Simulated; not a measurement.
# Bands of 1T-HfS₂ bilayer along high-symmetry lines in an electric field

1T-HfS₂ bilayer, a = 3.564 Å in the plane. An LDA calculation by the program (a plane-wave cutoff of 420 eV and 18 × 18 × 1 k-points). The field stands at right angles to the layer. Each panel has its zero at its own valence-band top.

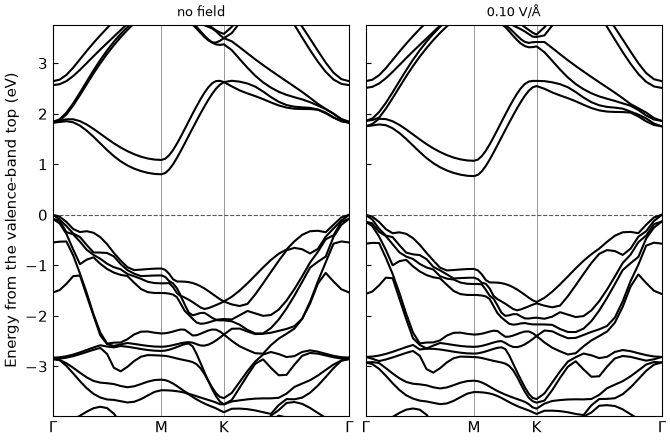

| field | gap on the path (eV) | smallest vertical gap (eV) | valence top | conduction bottom |
| --- | --- | --- | --- | --- |
| no field | 0.80 | 1.82 | Γ | M |
| 0.10 V/Å | 0.77 | 1.75 | Γ | M |

The gap on this path is largest with no field, 0.80 eV, and smallest with 0.10 V/Å, 0.77 eV. Spin–orbit coupling is left out.

Wall times of the underlying runs (LDA, HfS2, 6 atoms, k-mesh 18×18×1, cutoff 420 eV), all on 4 threads of Arm Neoverse V2, shared host:

| run | wall time |
| --- | --- |
| SCF, bands and DOS | 32 s |
| SCF and bands | 23 s |
